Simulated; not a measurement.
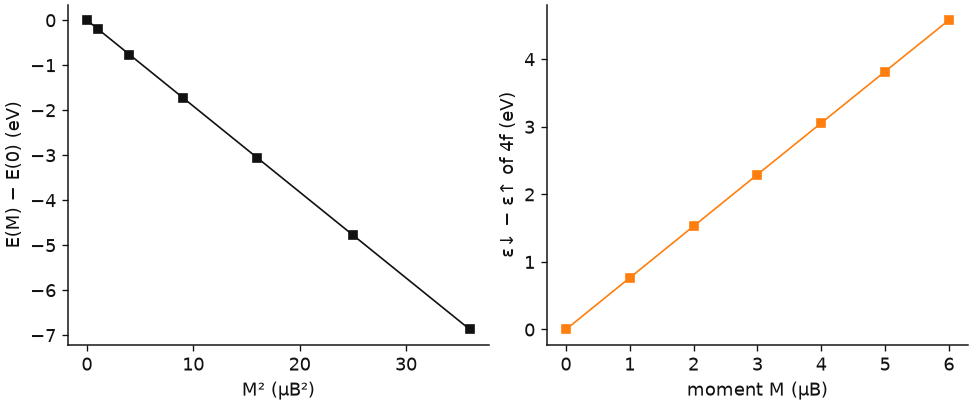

For Eu³⁺ in [Xe] 4f6, the spin moment of the 4f shell is fixed at a series of values. The calculation used the in-house radial solver at this level: scalar-relativistic Kohn-Sham, PBE, spin-polarised, spherical densities, finite nucleus. The plot shows the energy and the exchange splitting.

Describe both curves.

The energy falls with the moment, to −6.88 eV at M = 6 μB, the largest moment run, in line with Hund's first rule (at fractional spins the functional's fractional-spin error adds to the fall). A fit E = −I M²/4 gives an exchange integral I of about 0.76 eV, and the exchange splitting grows nearly in proportion to M, to 4.58 eV (0.76 eV per μB).

Timing: 7 timed runs behind this took 0.31 to 0.33 s of wall time each (median 0.33 s), on one thread (processor not recorded).
